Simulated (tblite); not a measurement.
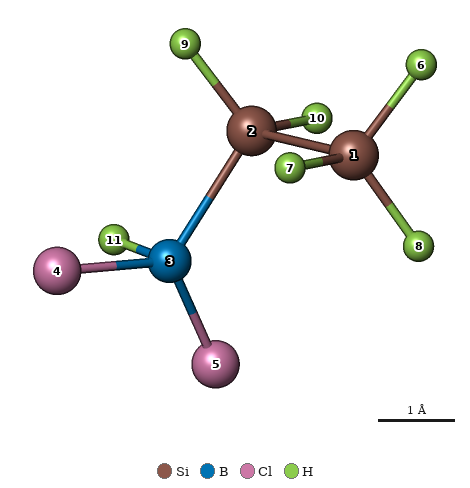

Fig. 1: The starting structure (ball-and-stick view, seen at an oblique angle; atoms are numbered from 1 in the order of the input). Bond lengths as drawn: B–Cl 1.75 Å, B–H 1.20 Å, B–Si 2.05 Å, H–Si 1.47 to 1.52 Å and Si–Si 2.34 Å.

## Geometry relaxation of BSi2H6Cl2 (charge −1)

The run: geometry relaxation of BSi2H6Cl2, charge −1, SMILES [SiH3][SiH2][BH-](Cl)Cl. Method and program: GFN2-xTB geometry optimisation, gas phase (tblite 0.8.0).

## Input
```
{"job": {"kind": "relax", "xc": "GFN2-xTB", "basis": "xTB"}, "charge": -1, "multiplicity": 1}
Si    -1.635800    -0.236500     0.106700
Si     0.359800     0.881200    -0.387100
B      1.834900    -0.438700     0.152500
Cl     2.370700    -1.626100    -1.009400
Cl     2.460200    -0.466400     1.788000
H     -2.830600     0.644900    -0.214400
H     -1.738100    -1.474100    -0.714200
H     -1.678100    -0.584600     1.566200
H      0.434800     1.189200    -1.823700
H      0.447400     2.124800     0.448700
H      2.810200     0.152400    -0.230600
```

The first line tells a small driver script what to run in tblite; the rest is the geometry in Å.

Run on 1 CPU thread, shared host.

Launched with:
```bash
OMP_NUM_THREADS=1 python <driver script> task.json out
```

## The program's output
```
step      E/eV     max force
  0    -464.75557    4.547
  1    -465.45127    2.702
  2    -466.19244    1.759
  3    -466.36791    1.250
  4    -466.49659    1.064
  5    -466.57999    1.051
  6    -466.66243    0.801
  7    -466.71579    0.666
  8    -466.74093    0.641
  9    -466.75775    0.403
 10    -466.76950    0.397
 11    -466.77959    0.335
 12    -466.78655    0.282
 13    -466.79091    0.213
 14    -466.79490    0.203
 15    -466.79844    0.232
 16    -466.80114    0.165
 17    -466.80272    0.088
 18    -466.80380    0.101
 19    -466.80492    0.111
 20    -466.80619    0.132
 21    -466.80712    0.083
 22    -466.80756    0.058
 23    -466.80786    0.051
 24    -466.80829    0.077
 25    -466.80883    0.098
 26    -466.80930    0.076
 27    -466.80955    0.047
 28    -466.80965    0.038
 29    -466.80973    0.029
 30    -466.80980    0.025
 31    -466.80987    0.024
 32    -466.80994    0.024
 33    -466.80999    0.017
 34    -466.81001    0.011
 35    -466.81003    0.014
 36    -466.81006    0.024
 37    -466.81013    0.041
 38    -466.81026    0.057
 39    -466.81046    0.060
 40    -466.81066    0.050
 41    -466.81078    0.040
 42    -466.81085    0.026
 43    -466.81091    0.026
 44    -466.81096    0.019
 45    -466.81098    0.015
 46    -466.81100    0.015
 47    -466.81102    0.014
 48    -466.81104    0.016
 49    -466.81106    0.010
```

## Trajectory as extended XYZ (Å, eV, eV/Å), 20 of the 50 frames kept, from step=0 to step=49
```
11
Properties=species:S:1:pos:R:3:forces:R:3 step=0 energy=-464.75557
Si   -1.6358   -0.2365    0.1067    0.1270   0.6490  -0.1530
Si    0.3598    0.8812   -0.3871   -0.1080  -1.5080   1.0930
B     1.8349   -0.4387    0.1525    1.1850   3.2330  -1.5450
Cl    2.3707   -1.6261   -1.0094   -0.8780  -4.1330  -1.6810
Cl    2.4602   -0.4664    1.7880   -0.4440  -1.0800   2.9020
H    -2.8306    0.6449   -0.2144    0.2870  -0.6200   0.2510
H    -1.7381   -1.4741   -0.7142   -0.2260   0.2980   0.3530
H    -1.6781   -0.5846    1.5662   -0.2420   0.0380  -0.6220
H     0.4348    1.1892   -1.8237   -0.0390   0.2690   0.0250
H     0.4474    2.1248    0.4487   -0.0520  -0.1560  -0.4490
H     2.8102    0.1524   -0.2306    0.3900   3.0100  -0.1740
11
Properties=species:S:1:pos:R:3:forces:R:3 step=3 energy=-466.36791
Si   -1.6289   -0.2057    0.0984    0.0350  -0.1900   0.0140
Si    0.3602    0.7948   -0.3330    0.3570   0.1080  -0.1970
B     1.9524   -0.2726    0.0627    0.7820  -0.4970   0.1270
Cl    2.2904   -1.8443   -1.0684   -0.5720   0.2840   0.6430
Cl    2.4050   -0.5435    1.9318   -0.5760  -0.2630  -0.5330
H    -2.8160    0.6021   -0.1966   -0.1870  -0.0760   0.0470
H    -1.7584   -1.4476   -0.6849   -0.2090   0.1010   0.1330
H    -1.7007   -0.5817    1.5192   -0.2380  -0.0210  -0.1100
H     0.4265    1.2056   -1.7969   -0.1760   0.0210   0.5270
H     0.4398    2.1061    0.4094   -0.1400  -0.2370  -0.3040
H     2.8652    0.3529   -0.2590    0.9240   0.7690  -0.3440
11
Properties=species:S:1:pos:R:3:forces:R:3 step=5 energy=-466.57999
Si   -1.6228   -0.2061    0.0961    0.1460   0.0640  -0.0250
Si    0.3872    0.7713   -0.3275    0.4330  -0.1230  -0.0340
B     2.0434   -0.2482    0.0411    0.4000  -0.1040   0.0430
Cl    2.2267   -1.8931   -1.0426   -0.1940   0.7640   0.6950
Cl    2.3488   -0.5858    1.9390   -0.2640  -0.0540  -0.8540
H    -2.8246    0.5833   -0.1878   -0.1520   0.0010   0.0080
H    -1.7800   -1.4348   -0.6680   -0.1970  -0.1790  -0.0750
H    -1.7249   -0.5829    1.4990   -0.2030  -0.0740   0.1770
H     0.4115    1.2127   -1.7543   -0.1440   0.0440   0.1220
H     0.4275    2.0848    0.3767   -0.1070  -0.0400  -0.0880
H     2.9428    0.4648   -0.2891    0.2830  -0.3000   0.0310
11
Properties=species:S:1:pos:R:3:forces:R:3 step=8 energy=-466.74093
Si   -1.6060   -0.2046    0.0943    0.0150  -0.0310   0.0280
Si    0.4416    0.7499   -0.3263   -0.1340  -0.0430   0.0910
B     2.1181   -0.2444    0.0352   -0.1270   0.5830  -0.2340
Cl    2.1787   -1.8320   -0.9549    0.0780  -0.0090   0.0410
Cl    2.2960   -0.6124    1.8513    0.0610  -0.0940   0.0810
H    -2.8411    0.5731   -0.1823    0.1640  -0.0840   0.0290
H    -1.8127   -1.4448   -0.6660   -0.1020   0.0140   0.0280
H    -1.7594   -0.5905    1.5050   -0.1050  -0.0030  -0.0450
H     0.3878    1.2219   -1.7263   -0.0630   0.0390  -0.1750
H     0.4099    2.0708    0.3530   -0.0280   0.0420   0.0520
H     3.0224    0.4791   -0.3004    0.2410  -0.4130   0.1030
11
Properties=species:S:1:pos:R:3:forces:R:3 step=10 energy=-466.76950
Si   -1.6028   -0.2072    0.0961   -0.0180  -0.1450   0.0380
Si    0.4396    0.7481   -0.3227   -0.1820   0.2660  -0.1580
B     2.1142   -0.2130    0.0233   -0.0420   0.0060   0.0210
Cl    2.1816   -1.8154   -0.9389    0.0080  -0.1040  -0.0840
Cl    2.2960   -0.6182    1.8391    0.0120  -0.0270   0.1530
H    -2.8328    0.5683   -0.1805    0.1030  -0.0170   0.0060
H    -1.8230   -1.4471   -0.6656   -0.0730   0.0380   0.0470
H    -1.7700   -0.5921    1.5056   -0.0830  -0.0090  -0.0370
H     0.3808    1.2249   -1.7361   -0.0730  -0.0190   0.0140
H     0.4060    2.0732    0.3556   -0.0490   0.0150   0.0310
H     3.0461    0.4447   -0.2933    0.3960  -0.0040  -0.0310
11
Properties=species:S:1:pos:R:3:forces:R:3 step=13 energy=-466.79091
Si   -1.5985   -0.2216    0.1010    0.0420  -0.0120   0.0080
Si    0.4305    0.7660   -0.3326    0.1290   0.0340  -0.0250
B     2.1256   -0.1830    0.0128    0.1400  -0.1460   0.0670
Cl    2.1751   -1.8122   -0.9279   -0.0330  -0.0070  -0.1010
Cl    2.2882   -0.6292    1.8388   -0.0270   0.0900   0.0270
H    -2.8173    0.5614   -0.1778    0.0190   0.0580  -0.0240
H    -1.8441   -1.4481   -0.6603   -0.0410  -0.0820  -0.0170
H    -1.7926   -0.5963    1.5036   -0.0390  -0.0470   0.0650
H     0.3626    1.2285   -1.7417   -0.0950   0.0380  -0.0820
H     0.3936    2.0777    0.3580   -0.0820   0.1060   0.0440
H     3.1123    0.4229   -0.2913   -0.0120  -0.0320   0.0380
11
Properties=species:S:1:pos:R:3:forces:R:3 step=15 energy=-466.79844
Si   -1.5939   -0.2293    0.1037    0.0630   0.0490  -0.0090
Si    0.4364    0.7788   -0.3403    0.1630  -0.1240   0.1090
B     2.1388   -0.1881    0.0165    0.0230   0.0590  -0.0430
Cl    2.1713   -1.8113   -0.9341   -0.0270  -0.0090  -0.0670
Cl    2.2842   -0.6243    1.8420   -0.0220   0.0640   0.0190
H    -2.8095    0.5645   -0.1791    0.0570   0.0260  -0.0130
H    -1.8546   -1.4549   -0.6595   -0.0130  -0.0420   0.0120
H    -1.8034   -0.6017    1.5082   -0.0100  -0.0360   0.0080
H     0.3481    1.2324   -1.7502   -0.0700   0.0510  -0.0730
H     0.3823    2.0882    0.3630   -0.0610   0.0440  -0.0090
H     3.1358    0.4118   -0.2876   -0.1030  -0.0810   0.0680
11
Properties=species:S:1:pos:R:3:forces:R:3 step=18 energy=-466.80380
Si   -1.5844   -0.2323    0.1052    0.0430  -0.0090  -0.0010
Si    0.4515    0.7808   -0.3390   -0.0390   0.0120  -0.0160
B     2.1472   -0.1878    0.0157   -0.0550  -0.0130  -0.0100
Cl    2.1662   -1.8112   -0.9453   -0.0240   0.0150  -0.0130
Cl    2.2796   -0.6144    1.8467   -0.0240   0.0260  -0.0040
H    -2.7962    0.5693   -0.1814    0.0820   0.0150  -0.0090
H    -1.8628   -1.4618   -0.6562    0.0210   0.0340   0.0500
H    -1.8118   -0.6089    1.5103    0.0160  -0.0120  -0.0530
H     0.3311    1.2387   -1.7591   -0.0190  -0.0100   0.0990
H     0.3684    2.0976    0.3646   -0.0190  -0.0590  -0.0560
H     3.1466    0.3962   -0.2789    0.0160   0.0010   0.0130
11
Properties=species:S:1:pos:R:3:forces:R:3 step=21 energy=-466.80712
Si   -1.5706   -0.2341    0.1058   -0.0180  -0.0260   0.0140
Si    0.4571    0.7797   -0.3379   -0.0700   0.0240  -0.0380
B     2.1459   -0.1870    0.0120    0.0280  -0.0470   0.0330
Cl    2.1575   -1.8090   -0.9540   -0.0190   0.0210   0.0170
Cl    2.2712   -0.6042    1.8484   -0.0320  -0.0070  -0.0140
H    -2.7732    0.5752   -0.1845    0.0470   0.0410  -0.0170
H    -1.8644   -1.4616   -0.6459    0.0260  -0.0170  -0.0070
H    -1.8142   -0.6160    1.5032    0.0250  -0.0100   0.0190
H     0.3166    1.2422   -1.7495    0.0000  -0.0050   0.0120
H     0.3560    2.0944    0.3558    0.0030   0.0060   0.0080
H     3.1537    0.3867   -0.2709    0.0100   0.0210  -0.0250
11
Properties=species:S:1:pos:R:3:forces:R:3 step=23 energy=-466.80786
Si   -1.5683   -0.2363    0.1068   -0.0160  -0.0160   0.0100
Si    0.4552    0.7810   -0.3397    0.0030  -0.0250   0.0190
B     2.1469   -0.1896    0.0132   -0.0050   0.0360  -0.0040
Cl    2.1544   -1.8072   -0.9553   -0.0140  -0.0020   0.0150
Cl    2.2673   -0.6020    1.8481   -0.0260  -0.0210   0.0020
H    -2.7651    0.5792   -0.1863    0.0300   0.0380  -0.0160
H    -1.8634   -1.4628   -0.6440    0.0220  -0.0290  -0.0180
H    -1.8135   -0.6185    1.5029    0.0220  -0.0090   0.0320
H     0.3128    1.2429   -1.7471   -0.0020   0.0090  -0.0400
H     0.3529    2.0943    0.3544    0.0040   0.0170   0.0150
H     3.1562    0.3852   -0.2703   -0.0180   0.0020  -0.0150
11
Properties=species:S:1:pos:R:3:forces:R:3 step=26 energy=-466.80930
Si   -1.5665   -0.2437    0.1105    0.0280  -0.0060  -0.0020
Si    0.4507    0.7802   -0.3404    0.0580   0.0170   0.0130
B     2.1453   -0.1879    0.0144   -0.0450   0.0520  -0.0330
Cl    2.1463   -1.8041   -0.9548   -0.0080  -0.0220   0.0080
Cl    2.2555   -0.6019    1.8479   -0.0100  -0.0170   0.0080
H    -2.7436    0.5943   -0.1929   -0.0050   0.0040   0.0010
H    -1.8563   -1.4700   -0.6436    0.0010  -0.0100  -0.0050
H    -1.8069   -0.6246    1.5081    0.0000  -0.0020   0.0130
H     0.3064    1.2450   -1.7487    0.0010  -0.0050  -0.0130
H     0.3488    2.0957    0.3542    0.0020  -0.0120   0.0020
H     3.1560    0.3831   -0.2722   -0.0220   0.0030   0.0080
11
Properties=species:S:1:pos:R:3:forces:R:3 step=28 energy=-466.80965
Si   -1.5646   -0.2456    0.1113    0.0230  -0.0010  -0.0010
Si    0.4519    0.7804   -0.3399    0.0050   0.0330  -0.0180
B     2.1429   -0.1848    0.0129   -0.0070  -0.0100  -0.0050
Cl    2.1435   -1.8045   -0.9540   -0.0090  -0.0050   0.0080
Cl    2.2517   -0.6029    1.8481   -0.0090  -0.0050  -0.0070
H    -2.7381    0.5981   -0.1944    0.0030  -0.0140   0.0070
H    -1.8542   -1.4721   -0.6435   -0.0010   0.0010   0.0010
H    -1.8051   -0.6262    1.5097   -0.0020   0.0020  -0.0010
H     0.3050    1.2452   -1.7492    0.0040  -0.0090   0.0010
H     0.3480    2.0952    0.3540    0.0030   0.0000   0.0080
H     3.1545    0.3833   -0.2723   -0.0080   0.0090   0.0060
11
Properties=species:S:1:pos:R:3:forces:R:3 step=31 energy=-466.80987
Si   -1.5608   -0.2466    0.1116   -0.0020   0.0030   0.0000
Si    0.4536    0.7843   -0.3416   -0.0170  -0.0140   0.0030
B     2.1411   -0.1845    0.0115    0.0070  -0.0100   0.0070
Cl    2.1408   -1.8055   -0.9524   -0.0070   0.0020   0.0010
Cl    2.2485   -0.6043    1.8472   -0.0100   0.0010  -0.0070
H    -2.7354    0.5975   -0.1939    0.0130  -0.0190   0.0080
H    -1.8536   -1.4729   -0.6434    0.0060   0.0080   0.0060
H    -1.8046   -0.6266    1.5102    0.0060   0.0030  -0.0110
H     0.3048    1.2444   -1.7503    0.0020   0.0080  -0.0190
H     0.3480    2.0957    0.3554    0.0030   0.0200   0.0080
H     3.1528    0.3847   -0.2716   -0.0020  -0.0020   0.0020
11
Properties=species:S:1:pos:R:3:forces:R:3 step=34 energy=-466.81001
Si   -1.5579   -0.2476    0.1121   -0.0010   0.0000   0.0000
Si    0.4529    0.7863   -0.3428    0.0050  -0.0010   0.0030
B     2.1397   -0.1850    0.0113   -0.0040   0.0070   0.0020
Cl    2.1377   -1.8059   -0.9514   -0.0050  -0.0010  -0.0050
Cl    2.2443   -0.6051    1.8460   -0.0090   0.0010   0.0050
H    -2.7308    0.5961   -0.1931   -0.0100  -0.0040   0.0020
H    -1.8518   -1.4732   -0.6425    0.0070  -0.0010   0.0010
H    -1.8029   -0.6271    1.5098    0.0080  -0.0010   0.0010
H     0.3046    1.2449   -1.7530    0.0020   0.0090  -0.0010
H     0.3482    2.0979    0.3570    0.0030   0.0010  -0.0090
H     3.1513    0.3848   -0.2707    0.0030  -0.0080   0.0010
11
Properties=species:S:1:pos:R:3:forces:R:3 step=36 energy=-466.81006
Si   -1.5573   -0.2476    0.1121    0.0020   0.0010   0.0000
Si    0.4529    0.7863   -0.3427    0.0020   0.0190  -0.0140
B     2.1390   -0.1846    0.0116    0.0010  -0.0040   0.0010
Cl    2.1366   -1.8060   -0.9517   -0.0050   0.0020  -0.0030
Cl    2.2425   -0.6051    1.8460   -0.0080   0.0000   0.0050
H    -2.7308    0.5947   -0.1924   -0.0160   0.0010   0.0000
H    -1.8506   -1.4731   -0.6421    0.0060  -0.0080  -0.0040
H    -1.8017   -0.6272    1.5095    0.0070  -0.0030   0.0090
H     0.3050    1.2460   -1.7539    0.0030   0.0020   0.0150
H     0.3488    2.0988    0.3566    0.0030  -0.0050  -0.0100
H     3.1511    0.3840   -0.2704    0.0050  -0.0050   0.0010
11
Properties=species:S:1:pos:R:3:forces:R:3 step=39 energy=-466.81046
Si   -1.5510   -0.2481    0.1127   -0.0030   0.0110   0.0000
Si    0.4543    0.7935   -0.3469   -0.0170   0.0400  -0.0410
B     2.1333   -0.1831    0.0136    0.0170  -0.0390  -0.0220
Cl    2.1231   -1.8057   -0.9541   -0.0050   0.0110   0.0100
Cl    2.2221   -0.6062    1.8470    0.0010   0.0000   0.0050
H    -2.7341    0.5829   -0.1864   -0.0110   0.0080  -0.0040
H    -1.8377   -1.4755   -0.6392    0.0050  -0.0190  -0.0140
H    -1.7884   -0.6294    1.5103    0.0090  -0.0040   0.0190
H     0.3085    1.2566   -1.7589    0.0010  -0.0120   0.0360
H     0.3541    2.1063    0.3511   -0.0050   0.0000  -0.0030
H     3.1513    0.3749   -0.2666    0.0070   0.0040   0.0140
11
Properties=species:S:1:pos:R:3:forces:R:3 step=41 energy=-466.81078
Si   -1.5449   -0.2488    0.1136   -0.0100   0.0060  -0.0010
Si    0.4551    0.8026   -0.3531   -0.0090   0.0000  -0.0010
B     2.1282   -0.1840    0.0140    0.0050  -0.0190  -0.0350
Cl    2.1095   -1.8045   -0.9555   -0.0030   0.0010   0.0100
Cl    2.2021   -0.6073    1.8480    0.0070  -0.0020   0.0010
H    -2.7359    0.5737   -0.1815   -0.0020   0.0030  -0.0030
H    -1.8248   -1.4796   -0.6374    0.0080  -0.0020  -0.0060
H    -1.7748   -0.6322    1.5128    0.0130   0.0030   0.0030
H     0.3111    1.2659   -1.7624   -0.0050  -0.0050   0.0040
H     0.3583    2.1139    0.3462   -0.0100   0.0120   0.0040
H     3.1517    0.3664   -0.2623    0.0060   0.0020   0.0220
11
Properties=species:S:1:pos:R:3:forces:R:3 step=44 energy=-466.81096
Si   -1.5443   -0.2487    0.1137    0.0000  -0.0020  -0.0010
Si    0.4545    0.8052   -0.3545    0.0040  -0.0080   0.0170
B     2.1269   -0.1860    0.0107   -0.0060   0.0110   0.0040
Cl    2.1055   -1.8042   -0.9550    0.0010  -0.0120  -0.0020
Cl    2.1973   -0.6077    1.8484    0.0020  -0.0030  -0.0080
H    -2.7365    0.5721   -0.1807   -0.0030   0.0000  -0.0010
H    -1.8202   -1.4810   -0.6375    0.0060   0.0090   0.0010
H    -1.7693   -0.6327    1.5140    0.0090   0.0060  -0.0050
H     0.3109    1.2680   -1.7630   -0.0080   0.0010  -0.0100
H     0.3581    2.1170    0.3451   -0.0070   0.0010  -0.0010
H     3.1525    0.3640   -0.2585    0.0030  -0.0020   0.0060
11
Properties=species:S:1:pos:R:3:forces:R:3 step=46 energy=-466.81100
Si   -1.5435   -0.2484    0.1136    0.0020   0.0030  -0.0010
Si    0.4545    0.8063   -0.3546    0.0000   0.0060  -0.0040
B     2.1257   -0.1861    0.0099    0.0020   0.0030   0.0150
Cl    2.1030   -1.8049   -0.9552    0.0020  -0.0060  -0.0010
Cl    2.1940   -0.6082    1.8482    0.0010  -0.0040  -0.0080
H    -2.7379    0.5698   -0.1796   -0.0020   0.0000  -0.0010
H    -1.8170   -1.4809   -0.6372    0.0030   0.0020  -0.0030
H    -1.7655   -0.6325    1.5139    0.0060   0.0040   0.0010
H     0.3110    1.2697   -1.7640   -0.0070  -0.0050   0.0040
H     0.3583    2.1189    0.3441   -0.0070  -0.0030   0.0000
H     3.1528    0.3623   -0.2564    0.0000  -0.0010  -0.0010
11
Properties=species:S:1:pos:R:3:forces:R:3 step=49 energy=-466.81106
Si   -1.5423   -0.2478    0.1134    0.0020   0.0050  -0.0010
Si    0.4547    0.8083   -0.3552   -0.0010   0.0020  -0.0090
B     2.1247   -0.1857    0.0110    0.0030  -0.0050   0.0000
Cl    2.1003   -1.8063   -0.9553    0.0010   0.0070   0.0020
Cl    2.1905   -0.6096    1.8468    0.0000  -0.0060   0.0080
H    -2.7391    0.5677   -0.1789    0.0010  -0.0020   0.0000
H    -1.8131   -1.4807   -0.6374    0.0000   0.0000  -0.0040
H    -1.7604   -0.6317    1.5142    0.0020   0.0030   0.0020
H     0.3096    1.2708   -1.7648   -0.0040  -0.0040   0.0050
H     0.3572    2.1207    0.3431   -0.0040   0.0000   0.0010
H     3.1533    0.3603   -0.2542   -0.0010  -0.0010  -0.0050
```

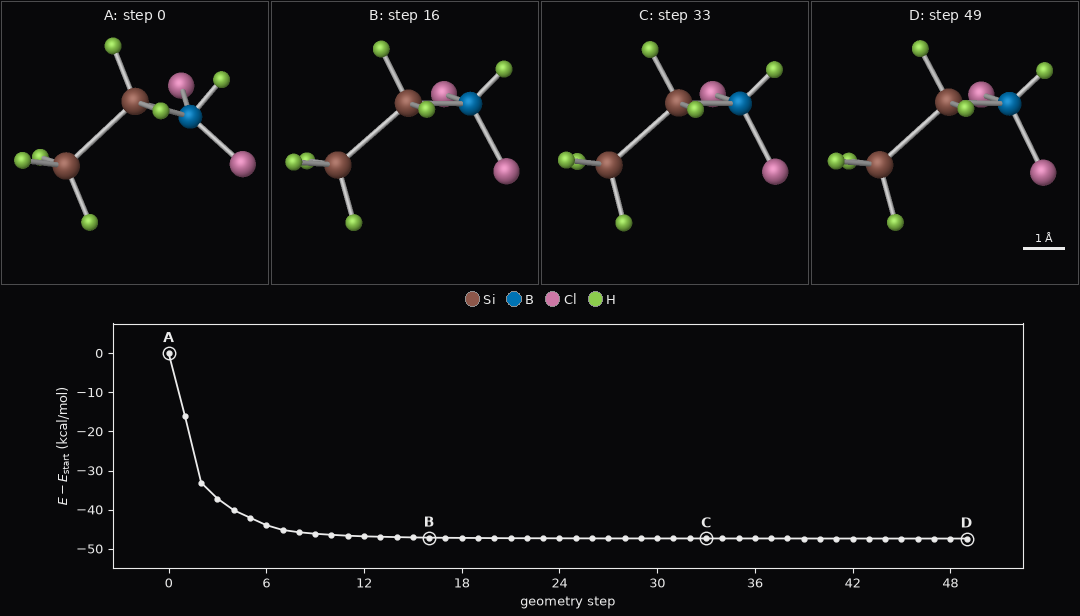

Fig. 2: Frames of the relaxation (ball-and-stick view, seen at a tilt) above the curves, on which the letters mark them (steps are counted from 0).

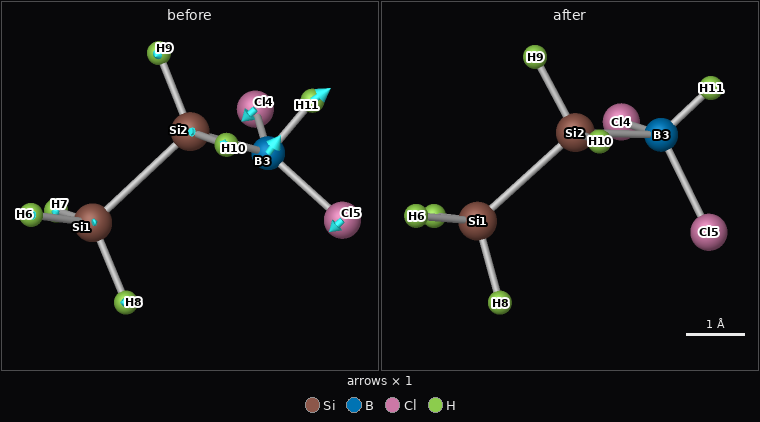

Fig. 3: Before (left) and after (right) the relaxation, at one scale (ball-and-stick view, seen at a tilt). The teal arrows give the displacements, at true length. The energy falls by 47.4 kcal/mol in 49 geometry steps. Largest force component: 4.1 eV/Å at the start, 0.009 eV/Å at the end. The largest move after the best rigid fit is that of B3, 0.41 Å. Largest moves by element: B 0.41 Å, H 0.40 Å, Cl 0.34 Å, Si 0.13 Å. Among the contacts that change: B3–Cl4 1.746 → 1.887 Å, Si2–B3 2.052 → 1.978 Å, Si1–H6 1.519 → 1.477 Å, Si1–Si2 2.340 → 2.307 Å. Among the angles that change: Cl4–B3–H11 82.7° → 106.9°, Si2–B3–H11 100.5° → 117.2°, Cl5–B3–H11 90.9° → 106.8°. (Atoms are counted from 1 in the order of the input.)

## Results in brief

| quantity | value |
| --- | --- |
| outcome | converged |
| total energy | −466.8111 eV |
| wall time | 0.72 s |
| peak memory | 0.43 GiB |

Hardware: one thread of Arm Neoverse V1. The machine was shared with other jobs.
